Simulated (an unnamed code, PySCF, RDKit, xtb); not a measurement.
**MgSnH2Cl2O2: a search for the lowest isomer**

Given the formula MgSnH2Cl2O2 and nothing else, which arrangement of the atoms is the most stable in the gas at 298.15 K, and what are its properties?

Plan: many cheap relaxations first (GFN2-xTB), then density-functional screening, relaxation at r2SCAN-D4/def2-SVP, vibrations and a final energy. The numbers are computed, not measured.

3 further runs of the same task are left out: 3 set aside as unsound or not needed.

## Step 1: Candidates

All bonding patterns within simple valence rules are listed by program: one Lewis structure each, at most two rings and one unusual centre or charged pair. O–O, O–halogen and N–halogen bonds and N–N–N chains are not drawn. That gives 26 candidates.

c086 [OH][Sn@]1([Cl])[OH+][Mg-]1[Cl]; c098 [O]=[Sn]([Cl])[Mg-]([OH2+])[Cl]; c172 [OH][Mg][O][SnH]([Cl])[Cl]; c205 [OH][Sn]([Cl])([Cl])[O][MgH]; c213 [OH][Sn@H]([Cl])[O][Mg][Cl]; c219 [OH]/[SnH]=[O+]\[Mg-]([Cl])[Cl]; c264 [OH][Mg][Sn]([OH])([Cl])[Cl]; c269 [O]=[Sn]([Cl])[OH+][MgH-][Cl]; c288 [O]=[SnH][OH+][Mg-]([Cl])[Cl]; c303 [OH][MgH-][O+]=[Sn]([Cl])[Cl]; c326 [OH][Sn+]([OH])[Mg-]([Cl])[Cl]; c343 [OH2+][Mg-]1[O][Sn]1([Cl])[Cl]; c416 [OH]/[Sn]([Cl])=[O+]/[MgH-][Cl]; c441 [OH][Sn-]([Cl])[OH+][Mg][Cl]; c495 [OH]/[SnH]=[O+]/[Mg-]([Cl])[Cl]; c540 [OH]/[Sn]([Cl])=[O+]\[MgH-][Cl]; c593 [OH][Mg-]([Cl])[Sn+]([OH])[Cl]; c653 [Cl][Mg-]1[O][Sn@H]([Cl])[OH+]1; c727 [OH][Sn]([OH])([Cl])[Mg][Cl]; c761 [OH2+][Sn-]([Cl])[O][Mg][Cl]; c819 [OH][Mg][OH+][Sn-]([Cl])[Cl]; c827 [OH][Mg-]([Cl])/[O+]=[SnH]/[Cl]; c855 [OH][Mg-]1[OH+][Sn]1([Cl])[Cl]; c856 [Cl][Sn]1([Cl])[O][MgH-][OH+]1; c879 [OH][Mg-]([OH])[Sn+]([Cl])[Cl]; c947 [OH][Mg-]([Cl])/[O+]=[SnH]\[Cl].

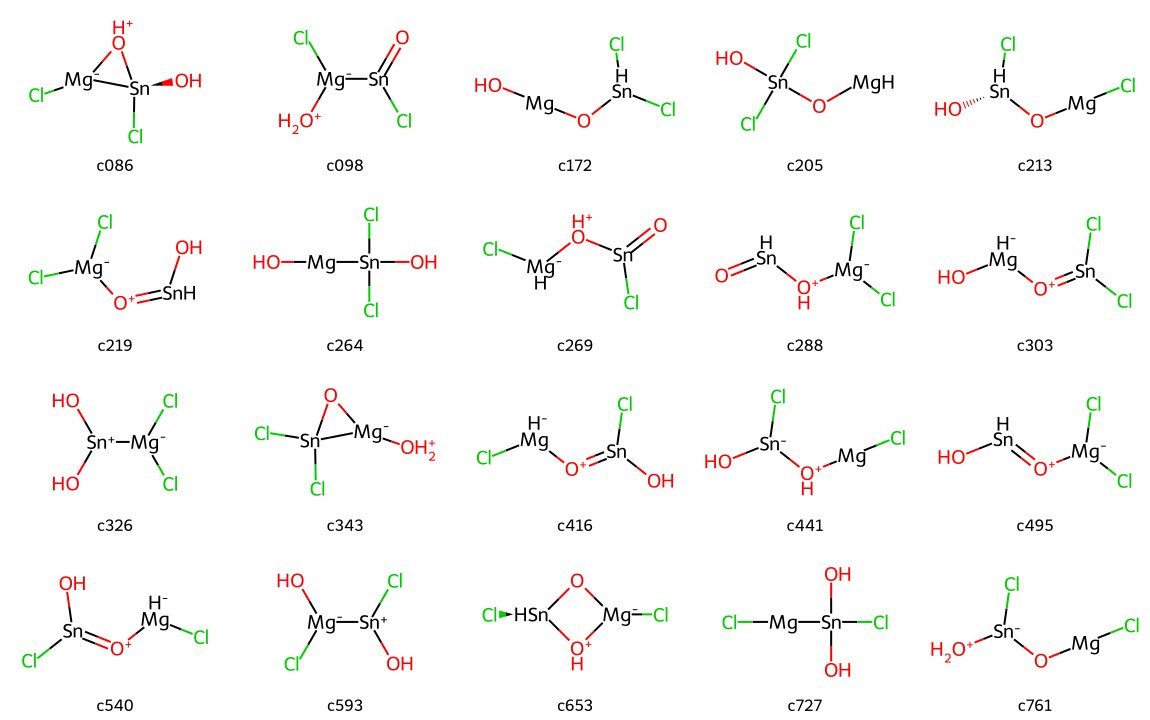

Structural formulas of the candidates (the first 20).

Candidates are built by distance geometry, with a force field where one applies, in up to four conformers (letters a to d). 16 starts with atoms placed at random are added, to find patterns that the rules miss.

## Step 2: Cheap relaxation of all starts

All 59 starts are relaxed the same way. One of them, c264a (enumerated, embedded by distance geometry and UFF), in full:

The input, start.xyz:

```xyz
8
c264a
Cl    -1.482619     3.366192     0.875280
Cl    -2.585879     0.226415    -1.123587
Mg    -0.654494    -0.426327     2.625088
O     -0.470261    -1.553011     4.274623
O      0.811108     1.104374    -0.720990
Sn    -0.899764     1.135155     0.295594
H     -0.668773    -2.458952     3.964682
H      0.965867     0.160568    -0.930990
```

Launch:

```console
$ xtb start.xyz --gfn 2 --opt
```

Log, shortened:

```text
* xtb version 6.7.1
[...]
          :  # basis functions                  50          :
[...]
          :  # electrons                        34          :
[...]
          :  Hamiltonian                  GFN2-xTB          :
[...]
          :  net charge                          0          :
          :  unpaired electrons                  0          :
[...]
   *** convergence criteria satisfied after 23 iterations ***
[...]
   *** GEOMETRY OPTIMIZATION CONVERGED AFTER 72 ITERATIONS ***
[...]
   *** convergence criteria satisfied after 3 iterations ***
[...]
         ::                     SUMMARY                     ::
         :::::::::::::::::::::::::::::::::::::::::::::::::::::
         :: total energy             -21.150485274484 Eh    ::
         :: gradient norm              0.000859352697 Eh/a0 ::
         :: HOMO-LUMO gap              3.340421828050 eV    ::
         ::.................................................::
         :: SCC energy               -21.196162349231 Eh    ::
         :: -> isotropic ES            0.134668122406 Eh    ::
         :: -> anisotropic ES         -0.004938864369 Eh    ::
         :: -> anisotropic XC         -0.006853921443 Eh    ::
         :: -> dispersion             -0.007290903854 Eh    ::
         :: repulsion energy           0.045677074747 Eh    ::
         :: add. restraining           0.000000000000 Eh    ::
         :: total charge               0.000000000000 e     ::
         :::::::::::::::::::::::::::::::::::::::::::::::::::::
[...]
        17        2.0000           -0.4056048             -11.0371 (HOMO)
        18                         -0.2828466              -7.6966 (LUMO)
[...]
          | TOTAL ENERGY              -21.150485274484 Eh   |
          | GRADIENT NORM               0.000859352697 Eh/α |
          | HOMO-LUMO GAP               3.340421828050 eV   |
           -------------------------------------------------
[...]
```

## Step 3: What the search left

59 of the 59 relaxations converged; 21 ended on a minimum already found. 38 distinct structures remain, the lowest 22 here:

```
label             start                          SMILES after     spin  energy (kcal/mol)           note
c855b             drawn      [OH][Mg]12[OH][Sn]([Cl]1)[Cl]2 ‡  singlet                0.0  bonds changed
c441c             drawn        [Cl][Mg]1[OH][Sn]([Cl])[OH]1 ‡  singlet                4.5  bonds changed
c264a             drawn        [Cl][Mg]1[OH][Sn]([Cl])[OH]1 ‡  singlet                4.7  bonds changed
c879a             drawn        [OH][Mg]1[OH][Sn]([Cl])[Cl]1 ‡  singlet                4.9  bonds changed
c819a             drawn        [OH][Mg]1[OH][Sn]([Cl])[Cl]1 ‡  singlet                4.9  bonds changed
c441b             drawn        [Cl][Mg]1[OH][Sn]([Cl])[OH]1 ‡  singlet                5.3  bonds changed
c855c             drawn        [OH][Mg]1[OH][Sn]([Cl])[Cl]1 ‡  singlet                6.2  bonds changed
c593a             drawn        [OH][Sn]1[OH][Mg]([Cl])[Cl]1 ‡  singlet                9.8  bonds changed
c441a             drawn        [OH][Sn]1[OH][Mg]([Cl])[Cl]1 ‡  singlet                9.8  bonds changed
c727a             drawn        [OH][Sn]1[OH][Mg]([Cl])[Cl]1 ‡  singlet                9.9  bonds changed
c086b             drawn        [OH][Sn]1[OH][Mg]([Cl])[Cl]1 ‡  singlet               10.0  bonds changed
c326a             drawn        [OH][Sn]1[OH][Mg]([Cl])[Cl]1 ‡  singlet               10.8  bonds changed
 c201            random        [OH][Mg]1[Cl][Sn]([OH])[Cl]1 ‡  singlet               13.2               
c343b             drawn  [H]1[OH][Mg]123[O][Sn]([Cl]2)[Cl]3 ‡  singlet               22.9  bonds changed
 c126            random    [Cl][Mg]12([H][OH]1)[O][Sn][Cl]2 ‡  singlet               24.5               
c761a             drawn         [Cl][Mg]1[O][Sn][Cl]1.[OH2] ‡  singlet               29.9     fell apart
 c048            random      [Cl][Sn][O][Mg]1([Cl])[H][OH]1 ‡  singlet               31.2               
 c645            random          [OH2][Sn][O][Mg]([Cl])[Cl] ‡  singlet               41.0               
 c073  random and drawn      [OH]1[Sn]2[Cl][MgH]13[Cl][O]23 ‡  singlet               47.8               
c540b             drawn      [OH]1[Sn]2[Cl][MgH]13[Cl][O]23 ‡  singlet               48.4  bonds changed
 c375            random      [OH]1[O]2[Sn]3[Cl][MgH]12[Cl]3 ‡  singlet               49.7               
c098a             drawn        [O][Sn][Mg]([OH2])([Cl])[Cl] ‡  singlet               60.6  bonds changed
```

‡ marks the bonded skeleton alone, with all bonds drawn single: no Lewis structure was assigned that passes a check against the bond lengths.

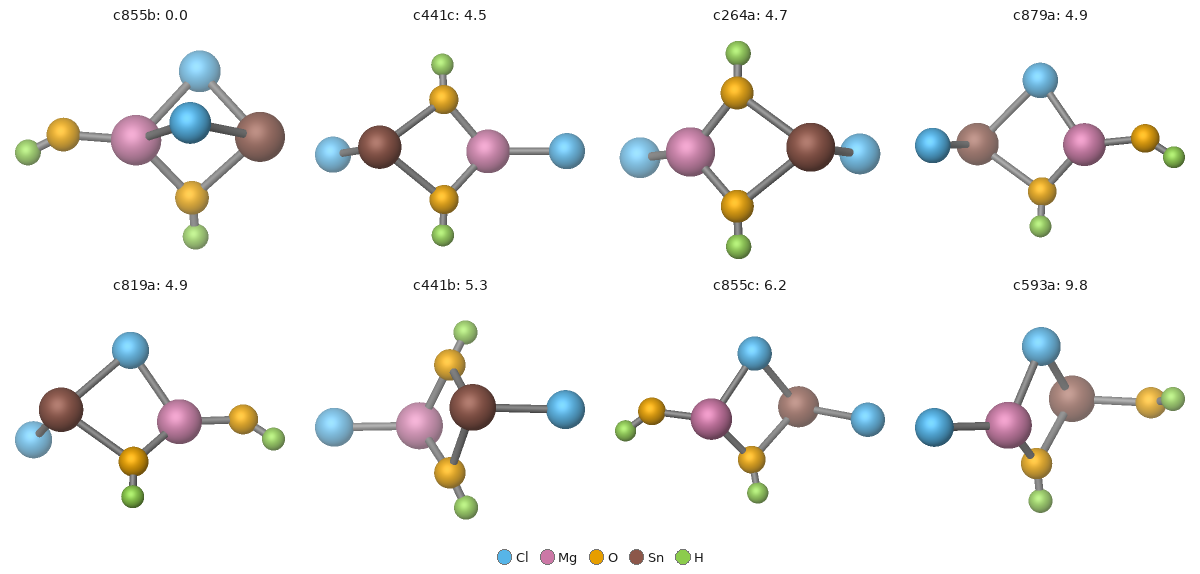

The 8 lowest minima that did not fall apart, with their GFN2-xTB energies in kcal/mol.

## Step 4: Single points on the low minima

A choice of the minima (the low ones first, few conformers of a pattern, up to a cap) and the lowest that fell apart get a single point at r2SCAN-D4/def2-SVP on the tight-binding geometry, and one at HF/STO-3G for comparison. The lowest singlets are also tried as triplets at the same geometry (label ending in t). Within 30 kcal/mol but not screened, among others: c441b, c855c, c727a, c086b, c326a. The first, c855b:

The input, input.yaml:

```yaml
basis:
  gaussian:
    orbitals: def2-SVP
crystal:
  periodic: [false, false, false]
  atoms:
    - {symbol: Cl, position_ang: [-1.064483, 2.269145, -0.897623]}
    - {symbol: Cl, position_ang: [-0.003484, -0.573795, -2.255310]}
    - {symbol: Mg, position_ang: [-0.429050, 0.117308, 0.029244]}
    - {symbol: O, position_ang: [-1.433286, -0.757200, 1.079274]}
    - {symbol: O, position_ang: [1.372698, 0.769139, 0.064188]}
    - {symbol: Sn, position_ang: [1.033817, 1.616689, -1.965437]}
    - {symbol: H, position_ang: [-1.532093, -1.183016, 1.919043]}
    - {symbol: H, position_ang: [2.145688, 0.829563, 0.626269]}
scf:
  lower_state_search: off
hamiltonian:
  xc: r2scan
  dispersion: d4
```

Launch:

```console
$ dft run input.yaml --threads 2 --pin off --max-ram 4350MiB --events-out events.jsonl --progress --plain --runs-dir runs
```

Log, shortened:

```text
Warning: RAYON_NUM_THREADS=2 ignored (pool sized by the plan → 2); use --threads N
Functional definition: r2SCAN
  name "r2SCAN"
[...]
1262 factors; their error is unknown
[...]
mean field -40440.00973342 eV, -1486.1429464801 hartree, gradient 9.0e-6 eV, S^2 0.000000; 0 other end points of the search recorded, 0 dependent functions left out
reference -40440.00974980 eV, -1486.1429470820 hartree; 43, 43 occupied and 75, 75 virtual orbitals, 1262 factors
Total energy: -40440.07719550 eV, -1486.1454256657 hartree
Checks for a lower state left out: stability, starts, cluster_reference, orbital_swaps, neighbouring_geometries, increment
```

Wall time 2.9 s (2 threads of INTEL XEON PLATINUM 8581C at 2.10GHz (Emerald Rapids), shared host); peak memory 0.17 GiB.

Relative energies in kcal/mol, each column from its lowest structure that stays in one piece:

```
 label                                SMILES     spin  GFN2-xTB  HF/STO-3G  r2SCAN-D4/def2-SVP
 c264a        [Cl][Mg]1[OH][Sn]([Cl])[OH]1 ‡  singlet       4.7        0.0                 0.0
 c441c        [Cl][Mg]1[OH][Sn]([Cl])[OH]1 ‡  singlet       4.5        0.1                 0.2
 c855b      [OH][Mg]12[OH][Sn]([Cl]1)[Cl]2 ‡  singlet       0.0       24.9                10.3
 c441a        [OH][Sn]1[OH][Mg]([Cl])[Cl]1 ‡  singlet       9.8       23.6                13.4
 c593a        [OH][Sn]1[OH][Mg]([Cl])[Cl]1 ‡  singlet       9.8       26.6                14.9
 c819a        [OH][Mg]1[OH][Sn]([Cl])[Cl]1 ‡  singlet       4.9       34.7                15.9
 c879a        [OH][Mg]1[OH][Sn]([Cl])[Cl]1 ‡  singlet       4.9       35.2                16.4
  c126    [Cl][Mg]12([H][OH]1)[O][Sn][Cl]2 ‡  singlet      24.5       34.1                20.6
  c201        [OH][Mg]1[Cl][Sn]([OH])[Cl]1 ‡  singlet      13.2       56.7                27.8
 c343b  [H]1[OH][Mg]123[O][Sn]([Cl]2)[Cl]3 ‡  singlet      22.9       47.5                28.2
 c761a         [Cl][Mg]1[O][Sn][Cl]1.[OH2] ‡  singlet      29.9       46.3                30.7
c264at        [Cl][Mg]1[OH][Sn]([Cl])[OH]1 ‡  triplet         –          –                88.8
c855bt      [OH][Mg]12[OH][Sn]([Cl]1)[Cl]2 ‡  triplet         –          –               108.4
```

‡ marks the bonded skeleton alone, with all bonds drawn single: no Lewis structure was assigned that passes a check against the bond lengths.

Measured from c264a, GFN2-xTB misplaces c201 by 19 kcal/mol against r2SCAN-D4/def2-SVP, so minima dropped on its energies alone could hide the lowest isomer.

## Step 5: Third filter: density-functional geometries

6 candidates are relaxed at r2SCAN-D4/def2-SVP (chosen among the lowest in one piece). The first, c264a:

The input, input.yaml:

```yaml
crystal:
  periodic: [false, false, false]
  atoms:
    - {symbol: Cl, position_ang: [-0.247652, 3.013830, 2.463295]}
    - {symbol: Cl, position_ang: [-2.732244, -0.503711, -0.682123]}
    - {symbol: Mg, position_ang: [0.029686, 0.981127, 1.936101]}
    - {symbol: O, position_ang: [-1.024973, -0.507723, 2.360603]}
    - {symbol: O, position_ang: [0.534859, 0.247649, 0.287480]}
    - {symbol: Sn, position_ang: [-0.899887, -1.558783, 0.310148]}
    - {symbol: H, position_ang: [-1.651811, -0.702602, 3.058429]}
    - {symbol: H, position_ang: [1.007207, 0.584626, -0.474233]}
basis:
  gaussian:
    orbitals: def2-SVP
hamiltonian:
  xc: r2scan
  dispersion: d4
scf:
  lower_state_search: "off"
relax:
  f_tol: 0.003
```

Launch:

```console
$ dft run input.yaml --threads 2 --pin off --max-ram 4350MiB --events-out events.jsonl --progress --plain --runs-dir runs
```

Log, shortened:

```text
Warning: RAYON_NUM_THREADS=2 ignored (pool sized by the plan → 2); use --threads N
[...]
[... 2 set-up lines as earlier in the session ...]
[...]
1262 factors; their error is unknown
[...]
mean field -40440.45950523 eV, -1486.1594752894 hartree, gradient 2.6e-6 eV, S^2 0.000000; 0 other end points of the search recorded, 0 dependent functions left out
[...]
reference -40440.45952097 eV, -1486.1594758676 hartree; 43, 43 occupied and 75, 75 virtual orbitals, 1262 factors
[...]
Atom 4 at     0.601827     0.005370     0.359261 Å, force     0.001505     0.000019    -0.001596 eV/Å
Atom 5 at    -0.784210    -1.606592     0.380987 Å, force    -0.000638    -0.001731    -0.001115 eV/Å
Atom 6 at    -1.520896    -1.000051     2.942324 Å, force     0.000338     0.000249     0.000988 eV/Å
Atom 7 at     1.043556     0.240436    -0.466789 Å, force     0.000919     0.000488     0.000252 eV/Å
Dipole moment:     0.133958    -1.369551    -0.397534 e Å
Checks for a lower state left out: stability, starts, cluster_reference, orbital_swaps, neighbouring_geometries, increment
```

Wall time 30 s (2 threads of INTEL XEON PLATINUM 8581C at 2.10GHz (Emerald Rapids), shared host); peak memory 0.19 GiB.

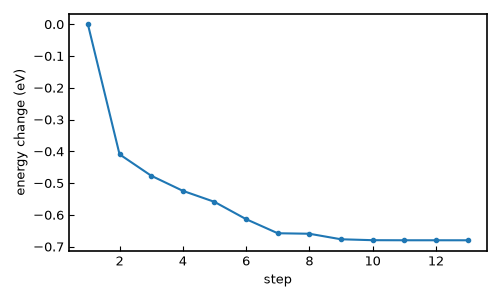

Energy along the run, all evaluated steps.

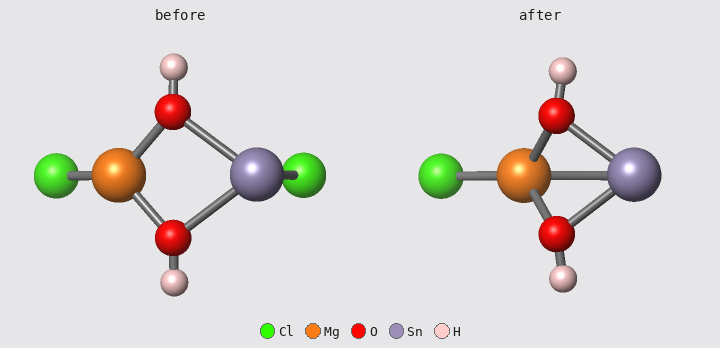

Before and after, at one scale.

After the run. Bond lengths: Cl1–Mg3 2.225 Å, Cl2–Mg3 2.582 Å, Mg3–O4 2.009 Å, Mg3–O5 2.009 Å, Cl2–Sn6 2.567 Å, O4–Sn6 2.126 Å, O5–Sn6 2.126 Å, O4–H7 0.966 Å, O5–H8 0.966 Å. Some angles: Cl1–Mg3–Cl2 125.5°, Cl1–Mg3–O4 134.2°, Cl1–Mg3–O5 134.2°, Cl2–Mg3–O4 82.8°, Cl2–Mg3–O5 82.8°, O4–Mg3–O5 78.2°.

## Step 6: Ranking at r2SCAN-D4/def2-SVP

```
label     spin  r2SCAN-D4/def2-SVP (kcal/mol)  r2SCAN-D4/def2-SVP, relaxed (kcal/mol)  time                                            note
c441c  singlet                            0.2                                     0.0  40 s                           same minimum as c264a
c264a  singlet                            0.0                                     0.0  30 s  rearranged to [Cl][Mg]12[OH][Sn]([OH]1)[Cl]2 ‡
c819a  singlet                           15.9                                    15.2  59 s                           same minimum as c855b
c855b  singlet                           10.3                                    15.2  82 s                                                
c441a  singlet                           13.4                                    19.5  38 s                                                
c593a  singlet                           14.9                                    19.5  35 s                           same minimum as c441a
```

‡ marks the bonded skeleton alone, with all bonds drawn single: no Lewis structure was assigned that passes a check against the bond lengths.

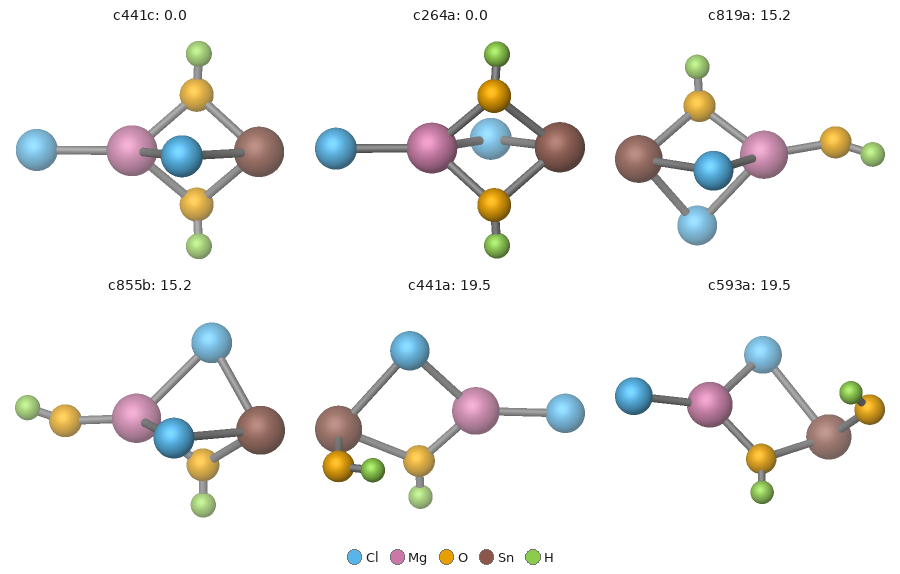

The relaxed structures, with energies at r2SCAN-D4/def2-SVP in kcal/mol.

## Step 7: Are they minima? Harmonic frequencies

The lowest few in one piece go on as finalists. Harmonic vibrations at r2SCAN-D4/def2-SVP test each finalist and give the zero-point energy and the thermal terms. The first, c264a:

The input, input.yaml:

```yaml
crystal:
  periodic: [false, false, false]
  atoms:
    - {symbol: Cl, position_ang: [-0.458009, 3.176862, 2.366921]}
    - {symbol: Cl, position_ang: [-2.406746, 0.313428, -0.141012]}
    - {symbol: Mg, position_ang: [-0.599594, 1.127017, 1.514536]}
    - {symbol: O, position_ang: [-0.860741, -0.702056, 2.303472]}
    - {symbol: O, position_ang: [0.601827, 0.005370, 0.359261]}
    - {symbol: Sn, position_ang: [-0.784210, -1.606592, 0.380987]}
    - {symbol: H, position_ang: [-1.520896, -1.000051, 2.942324]}
    - {symbol: H, position_ang: [1.043556, 0.240436, -0.466789]}
basis:
  gaussian:
    orbitals: def2-SVP
scf:
  lower_state_search: "off"
hamiltonian:
  xc: r2scan
  dispersion: d4
phonons: {}
```

Launch:

```console
$ dft run input.yaml --threads 2 --pin off --max-ram 4350MiB --events-out events.jsonl --progress --plain --runs-dir runs
```

Log, shortened:

```text
Warning: RAYON_NUM_THREADS=2 ignored (pool sized by the plan → 2); use --threads N
[... 2 set-up lines as earlier in the session ...]
[...]
1262 factors; their error is unknown
[...]
mean field -40441.13744681 eV, -1486.1843891829 hartree, gradient 1.2e-6 eV, S^2 0.000000; 0 other end points of the search recorded, 0 dependent functions left out
[...]
reference -40441.13746271 eV, -1486.1843897670 hartree; 43, 43 occupied and 75, 75 virtual orbitals, 1262 factors
[...]
Atom 6 at    -1.520896    -1.000051     2.942324 Å, force     0.000352     0.000256     0.000986 eV/Å
Atom 7 at     1.043556     0.240436    -0.466789 Å, force     0.000931     0.000495     0.000244 eV/Å
Dipole moment:     0.133968    -1.369548    -0.397525 e Å
Vibrations: 76.22 78.78 155.64 172.49 201.79 255.76 287.70 342.28 383.27 391.51 418.73 497.24 510.36 585.00 774.81 808.20 3871.33 3873.16 cm⁻¹, zero-point energy 0.848316 eV
Checks for a lower state left out: stability, starts, cluster_reference, orbital_swaps, neighbouring_geometries, increment
```

Wall time 90 s (2 threads of INTEL XEON PLATINUM 8581C at 2.10GHz (Emerald Rapids), shared host); peak memory 0.18 GiB.

## Step 8: Zero-point energy and free-energy terms

At 298.15 K and 1 atm, ideal gas, rigid rotor and harmonic oscillator:

```
label                            SMILES     spin  point group  lowest mode (cm⁻¹)  zero-point (kcal/mol)  G − E (kcal/mol)
c264a  [Cl][Mg]12[OH][Sn]([OH]1)[Cl]2 ‡  singlet           Cs                  76                   19.6              -3.1
c855b  [OH][Mg]12[OH][Sn]([Cl]1)[Cl]2 ‡  singlet           C1                  88                   18.4              -5.4
c441a    [OH][Sn]1[OH][Mg]([Cl])[Cl]1 ‡  singlet           C1                  36                   18.6              -5.9
```

Chiral structures get −RT ln 2 for their mirror image.

‡ marks the bonded skeleton alone, with all bonds drawn single: no Lewis structure was assigned that passes a check against the bond lengths.

## Step 9: Last filter: a higher level

Single points at CCSD(T)/def2-SVP + MP2/def2-TZVPP - MP2/def2-SVP on the refined geometries decide the order.

c264a, CCSD(T)/def2-SVP:

The input, input.yaml:

```yaml
crystal:
  periodic: [false, false, false]
  atoms:
    - symbol: Cl
      position_ang: [-0.458009, 3.176862, 2.366921]
    - symbol: Cl
      position_ang: [-2.406746, 0.313428, -0.141012]
    - symbol: Mg
      position_ang: [-0.599594, 1.127017, 1.514536]
    - symbol: O
      position_ang: [-0.860741, -0.702056, 2.303472]
    - symbol: O
      position_ang: [0.601827, 0.005370, 0.359261]
    - symbol: Sn
      position_ang: [-0.784210, -1.606592, 0.380987]
    - symbol: H
      position_ang: [-1.520896, -1.000051, 2.942324]
    - symbol: H
      position_ang: [1.043556, 0.240436, -0.466789]
basis:
  gaussian:
    orbitals: def2-SVP
total_charge: 0
correlation:
  method: ccsd_t
  frozen_orbitals: {Mg: 1, Sn: 4, H: 0, O: 1, Cl: 5}
```

Launch:

```console
$ dft run input.yaml --threads 2 --pin off --max-ram 4350MiB --events-out events.jsonl --progress --plain --runs-dir runs
```

Log, shortened:

```text
Warning: RAYON_NUM_THREADS=2 ignored (pool sized by the plan → 2); use --threads N
Functional definition: HF
  name "HF"
[...]
1171 factors; integrals over basis functions are off by at most 5.2e-4 eV
[...]
mean field -40345.60907067 eV, -1482.6737861110 hartree, gradient 4.7e-6 eV, S^2 0.000000; 0 other end points of the search recorded, 0 dependent functions left out
17 core orbitals not correlated: weight in the atoms' cores, before any rotation towards them, 1.000 or more for the frozen orbitals, at most 0.000 for the correlated occupied ones
reference -40345.60907067 eV, -1482.6737861110 hartree; 26, 26 occupied and 75, 75 virtual orbitals, 1171 factors
second order -21.19288052 eV of doubles, -0.00000000 eV of singles
cycle   1  -21.65621720 eV  change   -4.6e-1 eV  update   1.1e-1
[...]
cycle   9  -22.25361690 eV  change   -2.0e-5 eV  update   2.4e-5
perturbative correction -0.51316159 eV, -0.0188583408 hartree
Total energy: -40368.37584917 eV, -1483.5104497890 hartree
```

Wall time 18 s (2 threads of INTEL XEON PLATINUM 8581C at 2.10GHz (Emerald Rapids), shared host); peak memory 0.72 GiB.

[end of part 1 of 2]
